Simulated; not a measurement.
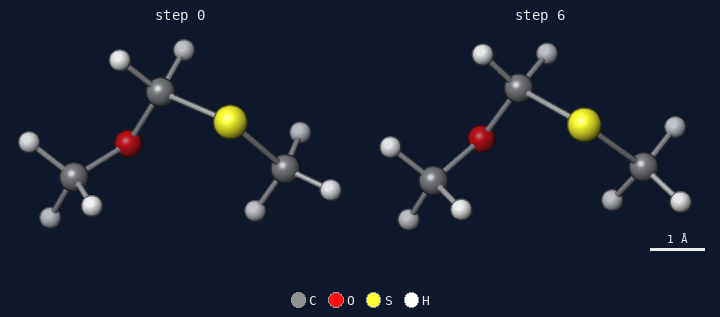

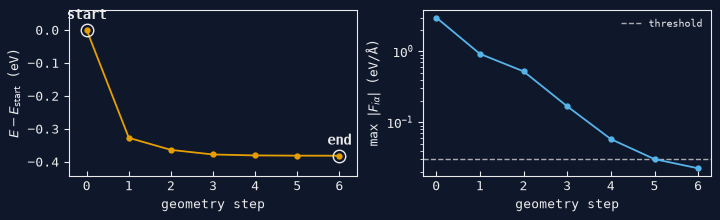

First and last geometry of a relaxation of C3H8OS (coarse preliminary run), with the history of the run. A ball-and-stick model, seen face on.

The start comes from a force field.

Method: RKS PBE-D4/def2-SVP.

Input
```yaml
crystal:
  periodic: [false, false, false]
  atoms:
    - {symbol: C, position_ang: [-1.228600, 1.152900, 0.925600]}
    - {symbol: O, position_ang: [-0.049200, 1.068000, 0.213900]}
    - {symbol: C, position_ang: [0.756900, 0.054800, 0.745600]}
    - {symbol: S, position_ang: [0.469000, -1.591300, 0.129900]}
    - {symbol: C, position_ang: [0.550100, -1.271200, -1.654100]}
    - {symbol: H, position_ang: [-1.098700, 1.487700, 1.956700]}
    - {symbol: H, position_ang: [-1.831400, 0.275000, 0.864400]}
    - {symbol: H, position_ang: [-1.817800, 2.013300, 0.435100]}
    - {symbol: H, position_ang: [1.824800, 0.301900, 0.517200]}
    - {symbol: H, position_ang: [0.751400, 0.058800, 1.877900]}
    - {symbol: H, position_ang: [0.395900, -2.194900, -2.170500]}
    - {symbol: H, position_ang: [-0.195400, -0.543600, -1.944100]}
    - {symbol: H, position_ang: [1.493500, -0.846200, -1.882900]}
basis:
  gaussian: {orbitals: def2-SVP}
hamiltonian: {xc: pbe, dispersion: d4}
relax: {f_tol: 0.03, max_steps: 200}
```

> Read the history and describe the run.

It converged. After 6 geometry steps the energy has fallen by 0.381 eV. The largest force component goes from 3 to 0.023 eV/Å. The largest move after the best rigid fit is that of H13, 0.37 Å. By element the largest moves are H 0.37 Å, O 0.16 Å, C 0.14 Å, S 0.13 Å. Among the contacts that change: C3–S4 1.781 → 1.845 Å, C5–H13 1.060 → 1.110 Å, C1–H7 1.067 → 1.114 Å, C1–H8 1.152 → 1.106 Å. Bond angles that change, for instance: H9–C3–H10 102.0° → 109.1°, S4–C3–H10 110.4° → 104.3°, H6–C1–H8 103.5° → 108.9°.

| step | E − E(0), eV | largest force component, eV/Å |
| --- | --- | --- |
| 0 | 0.0000 | 2.9970 |
| 1 | -0.3271 | 0.9221 |
| 2 | -0.3637 | 0.5226 |
| 3 | -0.3776 | 0.1682 |
| 4 | -0.3804 | 0.0580 |
| 5 | -0.3812 | 0.0303 |
| 6 | -0.3814 | 0.0225 |

A run of the calculation behind this (13 atoms in its input) took 11 s (wall time) on 4 threads of Arm Neoverse V1. Launch command: `dft run in.yaml --threads 4 --pin off --events-out ev --progress --plain --max-ram 10444MiB`. The host was shared, and the program was a development build.
